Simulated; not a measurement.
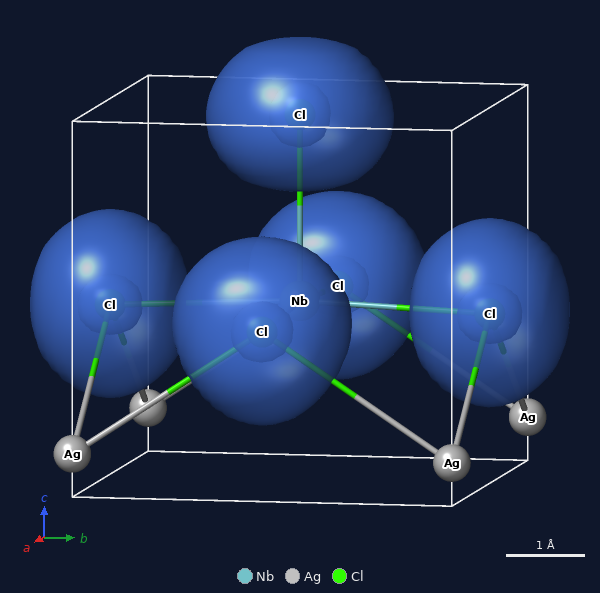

Figure 1: NbAgCl3. Isosurface of the electron localisation function at 0.7 (blue), seen slightly off an axis. Only the valence region is drawn (cores and ρ < 0.01 e/Å³ removed). Sticks mark near contacts.

Space group P4mm; started from the tetragonal perovskite_99 prototype, which need not be the ambient phase; computed without spin polarisation.

These are results of DFT PBE, scalar-relativistic, plane waves, PAW, not measurements.

The calculation's input:

```
crystal:
  lattice:
    - [4.9553563658, 0.0, 0.0]
    - [0.0, 4.9553563658, 0.0]
    - [0.0, 0.0, 4.9185165364]
  atoms:
    - { symbol: Nb, position: [0.5, 0.5, 0.4660583492] }
    - { symbol: Ag, position: [0.0, 0.0, 0.1112631439] }
    - { symbol: Cl, position: [0.5, 0.5, 0.9632224785] }
    - { symbol: Cl, position: [0.0, 0.5, 0.4597280142] }
    - { symbol: Cl, position: [0.5, 0.0, 0.4597280142] }
basis:
  ecutwfc: 420
kpoints:
  mp_grid: { grid: [8, 8, 8] }
hamiltonian:
  xc: pbe
scf:
  occupations: { method: gaussian, width: 0.1 }
output:
  forces: true
  stress: true
  eigenvalues: true
  write_density: true
  write_potential: true
  elf: true
  volumetric_format: npy
relax:
  adjacent_minimum: "off"
  f_tol: 0.01
  max_steps: 80
  cell: { stress_tol: 0.05 }
```

Run with:

```sh
dft run input.yaml --threads 1 --pin off --max-ram 2560MiB --backend cpu --events-out ev --progress --plain --runs-dir out
```

Below, planes, directions and counts refer to the conventional cell (a = 4.99 Å, b = 4.99 Å, c = 4.88 Å, α = 90.00°, β = 90.00°, γ = 90.00°).

The fields are those of the run's last geometry, not of the input's.

**Where are the electrons localised?**

At this value the surface marks out three regions wrapped around Cl (the valence shell of each), counted in one cell of 5 atoms. Regions shared between cells count once.

Values along some short contacts:
Nb–Cl (2.42 Å): the ELF peaks at about 0.85 in the valence shell of Cl, 0.8 Å from its nucleus, and is about 0.20 at the midpoint: no shared electron pair shows on this line. Ag–Cl (2.98 Å): the ELF is about 0.10 at the midpoint (no localised pair shows between them).

Time and hardware: the PBE cell relaxation behind this (5 atoms in its input) took 6 min on one thread of Intel Xeon Platinum 8259CL (Skylake/Cascade Lake), with a peak memory of 0.61 GiB. The host was shared with other jobs. The program was a development build.
